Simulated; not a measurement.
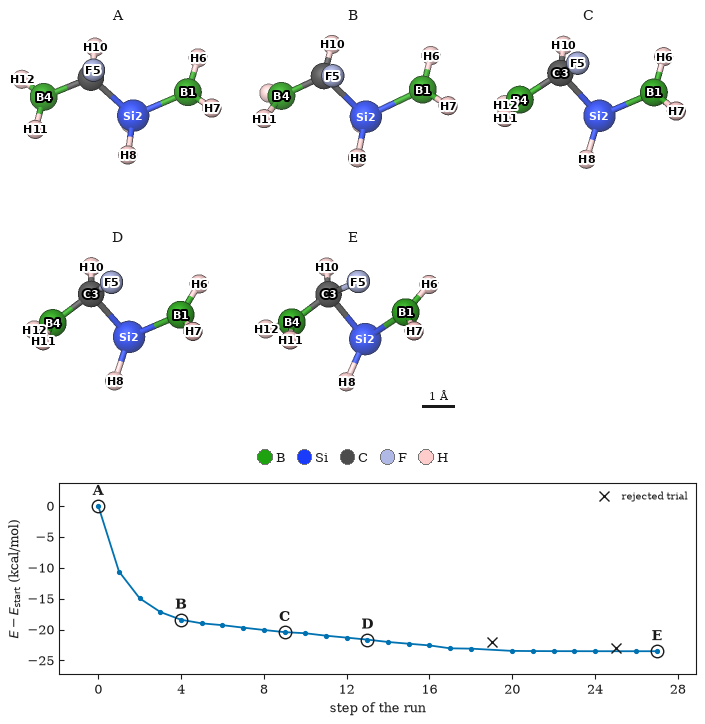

Frames of a relaxation of CH7B2FSi, marked on the history of the run. Style: ball-and-stick. Shown face on.

The run was meant to prepare an end point of a later path (torsion) calculation, from a guessed geometry; whether the relaxed structure still is that end point isn't judged here.

Computed with an electronic-structure code, RKS r2SCAN/def2-SVP. (no spin polarisation; force threshold 0.015 eV/Å; at most 40 steps)

### What happens along the run?

An H atom moves most after the best rigid fit: 1.26 Å. By element the largest moves are H 1.26 Å, F 1.17 Å, B 0.72 Å, Si 0.56 Å, C 0.39 Å. Some distances before and after: B–F 3.435 → 1.843 Å, B–C 1.656 → 1.504 Å, B–Si 1.896 → 2.025 Å, C–F 1.354 → 1.483 Å. Among the angles between lasting bonds that change: B–Si–C 110.3° → 79.3°, B–Si–H 106.3° → 125.1°, B–C–H 106.2° → 124.9°. Among other motions, groups turn about C–Si by about 50°. After 25 accepted moves (27 points after the start) the energy has fallen by 23.5 kcal/mol. Largest force component: 3.7 eV/Å at the start, 0.0035 eV/Å at the end. The line search rejected the trial steps at points 19, 25 of the run, counted from 0. From step 0 to 4: an H atom moves most (0.71 Å), energy −18.4 kcal/mol. From step 4 to 9: the F atom moves most (0.56 Å), energy −2.00 kcal/mol. From step 9 to 13: an H atom moves most (0.52 Å), energy −1.21 kcal/mol. From step 13 to 27: F and H atoms move most (0.46 Å), energy −1.88 kcal/mol.

| step | E − E(0), kcal/mol | largest force component, eV/Å | note |
| --- | --- | --- | --- |
| 0 | 0.00 | 3.6953 |  |
| 1 | -10.61 | 2.0102 |  |
| 2 | -14.94 | 0.7652 |  |
| 3 | -17.16 | 0.3372 |  |
| 4 | -18.41 | 0.4957 |  |
| 5 | -18.99 | 0.4411 |  |
| 6 | -19.29 | 0.3647 |  |
| 7 | -19.69 | 0.1536 |  |
| 8 | -20.07 | 0.0834 |  |
| 9 | -20.41 | 0.3114 |  |
| 10 | -20.59 | 0.3490 |  |
| 11 | -20.99 | 0.4023 |  |
| 12 | -21.30 | 0.2751 |  |
| 13 | -21.63 | 0.1504 |  |
| 14 | -22.01 | 0.2697 |  |
| 15 | -22.29 | 0.1996 |  |
| 16 | -22.56 | 0.2732 |  |
| 17 | -23.04 | 0.5139 |  |
| 18 | -23.09 | 0.4068 |  |
| 19 | -21.99 | 0.7485 | rejected |
| 20 | -23.45 | 0.1082 |  |
| 21 | -23.48 | 0.0937 |  |
| 22 | -23.49 | 0.0351 |  |
| 23 | -23.50 | 0.0184 |  |
| 24 | -23.50 | 0.0181 |  |
| 25 | -23.02 | 0.2996 | rejected |
| 26 | -23.50 | 0.0173 |  |
| 27 | -23.51 | 0.0035 |  |

Time and hardware: the r2SCAN/def2-SVP relaxation behind this (12 atoms in its input) needed 1.8 min (wall time) on 2 threads of Intel Xeon Platinum 8375C (Ice Lake), with a peak memory of 0.2 GiB. Command: `dft run input.yaml --threads 2 --pin off --max-ram 3072MiB --backend cpu --events-out ev --progress --plain --runs-dir out`. The host was shared with other jobs. The program was a development build.
